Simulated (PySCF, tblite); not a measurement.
# OsNCl₄−: changes of charge

Aim: compute the changes of charge of OsNCl₄− (`[N]#[Os-]([Cl])([Cl])([Cl])[Cl]`).

Programs: tblite 0.8.0 and PySCF 2.14.0, with routines of our own; each step states its level. All values are computed. Atoms count from 0.

3 further runs of the same task are left out: 3 for a known fault of the program.

## 1. The starting structure

6 atoms, charge -1, multiplicity 1; geometry from: start built from the parent or by distance geometry.

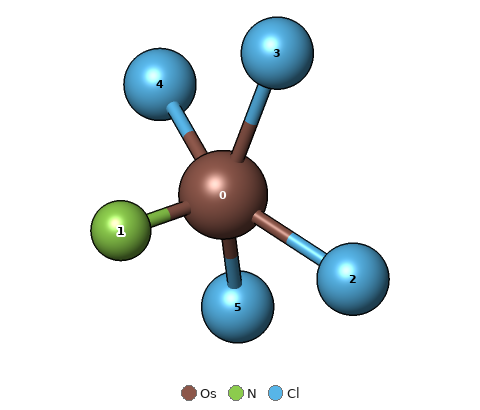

The starting geometry (osmium brown, nitrogen green, chlorine blue); sticks join atoms by distance alone.

## 2. Geometry optimisation with GFN2-xTB

What the job is given:

```
{"job": {"kind": "relax", "xc": "GFN2-xTB", "basis": "xTB"}, "charge": -1, "multiplicity": 1}
Os     0.015900    -0.005900     0.091700
N     -0.009500     0.002500     1.739800
Cl     2.222500     0.004400    -0.462700
Cl    -0.013200     2.222700    -0.478600
Cl    -2.210500    -0.014400    -0.451800
Cl     0.001000    -2.205300    -0.481400
```

Command:

```bash
$ OMP_NUM_THREADS=1 python redox_run.py task.json out
```

One launch serves the whole session: the jobs run in the order shown.

Log:

```text
step      E/eV     max force
  0    -674.57997    1.155
  1    -674.58575    0.808
  2    -674.59154    0.190
  3    -674.59237    0.110
  4    -674.59317    0.095
  5    -674.59343    0.055
  6    -674.59366    0.070
  7    -674.59391    0.088
  8    -674.59407    0.063
  9    -674.59413    0.027
 10    -674.59416    0.021
 11    -674.59419    0.027
 12    -674.59421    0.017
 13    -674.59422    0.009
```

The steps of the relaxation:

| step | energy from step 0 (eV) | largest force (eV/Å) |
| --- | --- | --- |
| 0 | 0.0000 | 1.1546 |
| 1 | -0.0058 | 0.8076 |
| 2 | -0.0116 | 0.1902 |
| 3 | -0.0124 | 0.1096 |
| 4 | -0.0132 | 0.0952 |
| 5 | -0.0135 | 0.0552 |
| 6 | -0.0137 | 0.0697 |
| 7 | -0.0139 | 0.0880 |
| 8 | -0.0141 | 0.0635 |
| 9 | -0.0142 | 0.0271 |
| 10 | -0.0142 | 0.0207 |
| 11 | -0.0142 | 0.0275 |
| 12 | -0.0142 | 0.0175 |
| 13 | -0.0142 | 0.0093 |

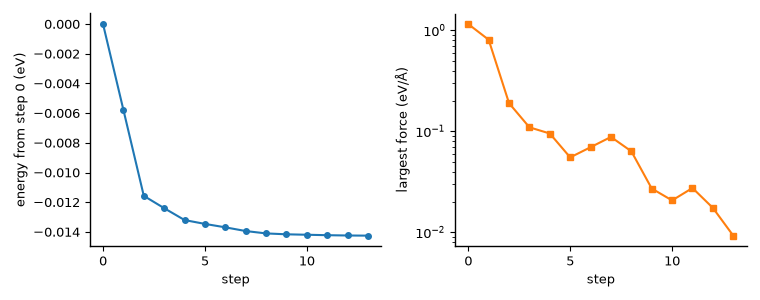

Energy and largest force along the relaxation.

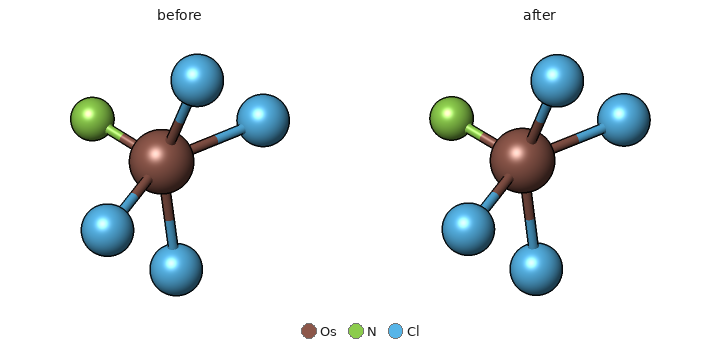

Before and after, at one scale.

Distances of close pairs at the start and the end, largest changes first:

| bond | before (Å) | after (Å) | change (Å) |
| --- | --- | --- | --- |
| Os0–Cl3 | 2.301 | 2.276 | -0.025 |
| Os0–N1 | 1.648 | 1.666 | +0.017 |
| Os0–Cl4 | 2.292 | 2.278 | -0.014 |
| Os0–Cl5 | 2.273 | 2.276 | +0.003 |
| Os0–Cl2 | 2.275 | 2.278 | +0.002 |

The next job starts from the end point, and lists it.

## 3. Vibrational analysis with GFN2-xTB

What the job is given:

```
{"job": {"kind": "ir", "xc": "GFN2-xTB", "basis": "xTB"}, "charge": -1, "multiplicity": 1}
Os     0.000773     0.000437     0.089735
N      0.002040     0.001534     1.755475
Cl     2.209705     0.008419    -0.465138
Cl    -0.006553     2.203861    -0.478851
Cl    -2.209471    -0.008051    -0.462084
Cl     0.009761    -2.202210    -0.482276
```

Log:

```text
mode    cm-1     km/mol
  1      51.0      0.00
  2     120.6      3.67
  3     139.4      1.99
  4     140.0      1.95
  5     155.9      0.00
  6     202.7      8.61
  7     204.8      8.67
  8     229.9      0.00
  9     262.5     33.63
 10     263.7     33.27
 11     285.8      0.65
 12    1088.5      0.92
ZPE 18.810  H(298)-E 45.820  G(298)-E -74.337 kJ/mol  S 403.01 J/(mol K)
```

The strongest bands and the atoms that carry them (share of the mass-weighted mode):

| cm⁻¹ | km/mol | atoms |
| --- | --- | --- |
| 121 | 3.7 | Os0 34 %, Cl4 16 %, Cl2 16 %, Cl3 16 % |
| 139 | 2.0 | Cl4 35 %, Cl2 33 %, N1 12 % |
| 140 | 1.9 | Cl3 35 %, Cl5 34 %, N1 12 % |
| 203 | 8.6 | N1 72 %, Os0 11 % |
| 205 | 8.7 | N1 73 %, Os0 11 % |
| 262 | 33.6 | Cl4 37 %, Cl2 37 %, Os0 26 % |
| 264 | 33.3 | Cl3 37 %, Cl5 37 %, Os0 26 % |
| 1088 | 0.9 | N1 93 % |

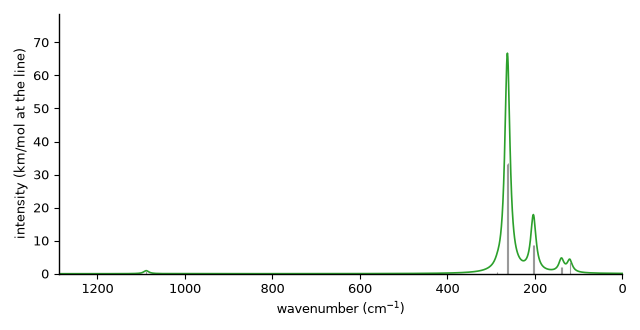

The infrared spectrum from these modes, unscaled. Lines are broadened to a width of 14 cm⁻¹ (Lorentzian).

## 4. Relaxing the molecule at PBE0-D3(BJ)/ma-def2-SVP

The job, as its differences from that of step 3:

```diff
@@ -1,2 +1,2 @@
-{"job": {"kind": "ir", "xc": "GFN2-xTB", "basis": "xTB"}, "charge": -1, "multiplicity": 1}
+{"job": {"xc": "PBE0", "basis": "ma-def2-SVP", "d3": "d3bj", "grid": 1, "kind": "geom"}, "charge": -1, "multiplicity": 1}
 Os     0.000773     0.000437     0.089735
```

Log:

```text
step   0  E = -1985.22198137  max force = 0.090754
step   1  E = -1985.22884786  max force = 0.017816
step   2  E = -1985.23121596  max force = 0.006349
step   3  E = -1985.23176010  max force = 0.001180
step   4  E = -1985.23177147  max force = 0.000482
step   5  E = -1985.23176939  max force = 0.000369
step   6  E = -1985.23176580  max force = 0.000423
step   7  E = -1985.23176542  max force = 0.000304
step   8  E = -1985.23176597  max force = 0.000276
optimisation converged
```

It took 93 s on 1 thread of Intel Xeon Platinum 8488C, shared host; peak memory 0.53 GiB.

Along the way:

| step | energy from step 0 (eV) | largest force component (eV/Å) |
| --- | --- | --- |
| 0 | 0.0000 | 4.6668 |
| 1 | -0.1868 | 0.9161 |
| 2 | -0.2513 | 0.3265 |
| 3 | -0.2661 | 0.0607 |
| 4 | -0.2664 | 0.0248 |
| 5 | -0.2663 | 0.0190 |
| 6 | -0.2662 | 0.0218 |
| 7 | -0.2662 | 0.0156 |
| 8 | -0.2663 | 0.0142 |

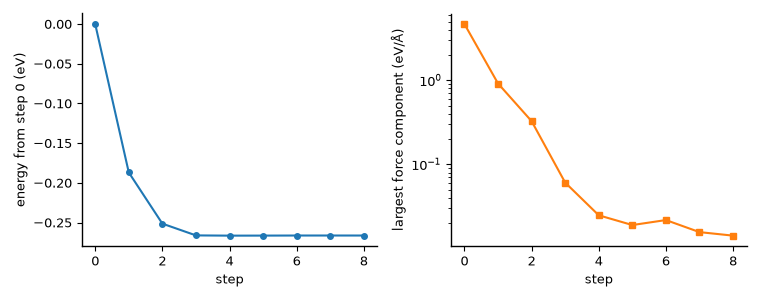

Energy and largest force along the relaxation.

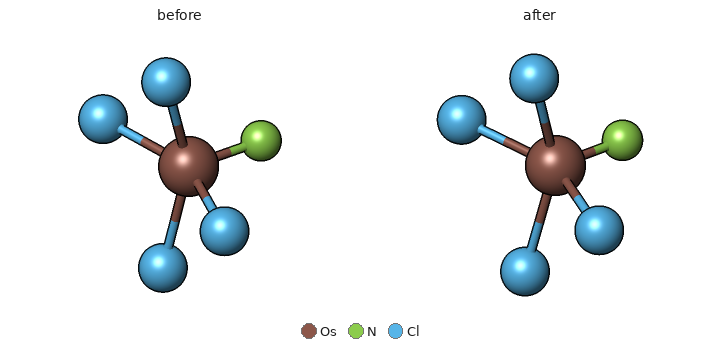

Before and after, at one scale.

Distances of close pairs at the start and the end, largest changes first:

| bond | before (Å) | after (Å) | change (Å) |
| --- | --- | --- | --- |
| Os0–Cl3 | 2.276 | 2.352 | +0.076 |
| Os0–Cl2 | 2.278 | 2.351 | +0.073 |
| Os0–Cl5 | 2.276 | 2.348 | +0.073 |
| Os0–Cl4 | 2.278 | 2.348 | +0.070 |
| Os0–N1 | 1.666 | 1.611 | -0.055 |

The next job starts from the end point, and lists it.

| at the end point | value |
| --- | --- |
| point group (found at 0.08 Å tolerance) | C4v |
| rotational constants (GHz, main isotopes) | 1.158, 1.154, 0.702 |

## 5. Single point (OsNCl₄−): wB97X-D3(BJ)/ma-def2-SVP

Geometry: PBE0-D3(BJ)/ma-def2-SVP.

What the job is given:

```
{"job": {"kind": "sp", "xc": "wB97X", "basis": "ma-def2-SVP", "d3": "d3bj", "grid": 2}, "charge": -1, "multiplicity": 1}
Os    -0.002830    -0.007636     0.130646
N     -0.053930    -0.111413     1.737548
Cl     2.283112     0.028033    -0.415403
Cl     0.010910     2.299837    -0.324104
Cl    -2.247901     0.026995    -0.556876
Cl     0.016410    -2.233733    -0.616873
```

Log:

```text
coarse grid: 39344 points
cycle   1  E = -1985.7526030583  dE = -1.260e+01  |g| = 9.559e-01  |ddm| = 9.512e+00
cycle   2  E = -1985.2270915013  dE =  5.255e-01  |g| = 1.938e+00  |ddm| = 3.116e+00
cycle   3  E = -1985.9668368586  dE = -7.397e-01  |g| = 1.550e-01  |ddm| = 1.986e+00
cycle   4  E = -1985.9718774148  dE = -5.041e-03  |g| = 6.150e-02  |ddm| = 4.041e-01
cycle   5  E = -1985.9726693556  dE = -7.919e-04  |g| = 1.225e-02  |ddm| = 1.854e-01
cycle   6  E = -1985.9727166518  dE = -4.730e-05  |g| = 3.174e-03  |ddm| = 8.397e-02
cycle   7  E = -1985.9727197605  dE = -3.109e-06  |g| = 1.375e-03  |ddm| = 1.955e-02
final grid: 73752 points
cycle   8  E = -1985.9726306068  dE = -3.961e-08  |g| = 1.638e-03  |ddm| = 4.819e-03
cycle   9  E = -1985.9726300763  dE =  5.304e-07  |g| = 2.342e-03  |ddm| = 6.991e-03
cycle  10  E = -1985.9726311959  dE = -1.120e-06  |g| = 6.871e-04  |ddm| = 3.740e-03
cycle  11  E = -1985.9726312883  dE = -9.245e-08  |g| = 6.377e-05  |ddm| = 5.702e-04
cycle  12  E = -1985.9726312936  dE = -5.281e-09  |g| = 1.431e-05  |ddm| = 3.644e-04
converged SCF energy = -1985.9726312936
```

Run time: 13 s. Hardware: 1 thread of Intel Xeon Platinum 8488C, shared host; peak memory 0.63 GiB.

The fields below are evaluated on a grid from the run's orbitals.

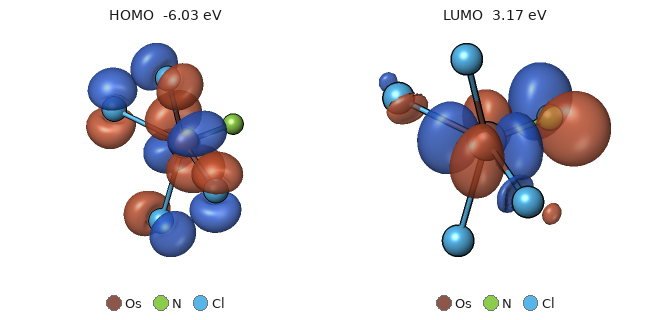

Frontier orbitals at wB97X/ma-def2-SVP; each surface holds 70 % of the orbital's density, blue and red mark the sign.

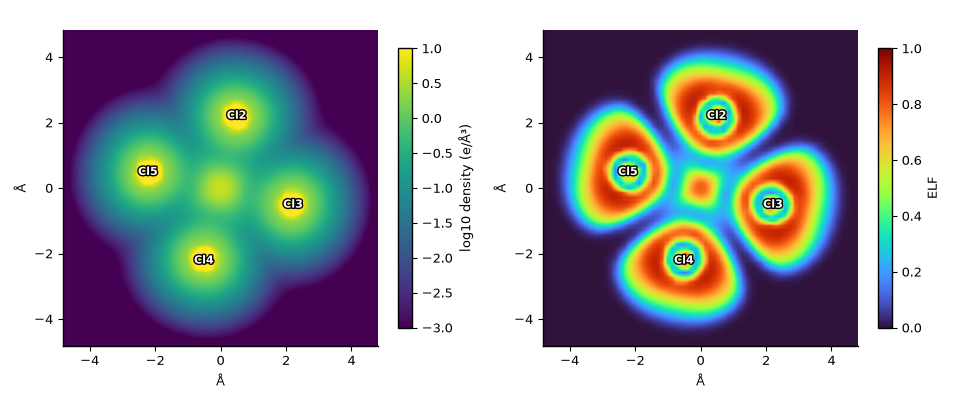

Density (left) and ELF (right) in a plane through or near 4 of the atoms.

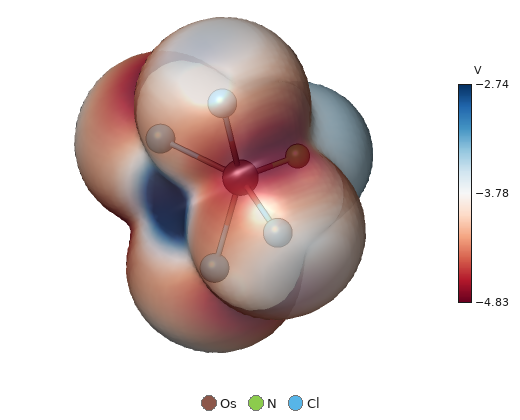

Electrostatic potential on the surface of density 0.002 e/bohr³; red is low, blue high. It runs from -4.83 V near Cl3 to -2.74 V near Os0.

## 6. Single point (OsNCl4 radical): wB97X-D3(BJ)/ma-def2-SVP

Geometry: PBE0-D3(BJ)/ma-def2-SVP, that of another charge or spin state.

What the job is given:

```
{"job": {"kind": "sp", "xc": "wB97X", "basis": "ma-def2-SVP", "d3": "d3bj", "grid": 2}, "charge": 0, "multiplicity": 2}
Os    -0.002830    -0.007636     0.130646
N     -0.053930    -0.111413     1.737548
Cl     2.283112     0.028033    -0.415403
Cl     0.010910     2.299837    -0.324104
Cl    -2.247901     0.026995    -0.556876
Cl     0.016410    -2.233733    -0.616873
```

Log:

```text
final grid: 73752 points
cycle   1  E = -1985.7681899645  dE = -1.829e-09  |g| = 5.512e-05  |ddm| = 1.674e-04
converged SCF energy = -1985.7681899645
```

Run time: 3.6 min. Hardware: 1 thread of Intel Xeon Platinum 8488C, shared host; peak memory 0.8 GiB.

(Continued in part 2 of 2.)
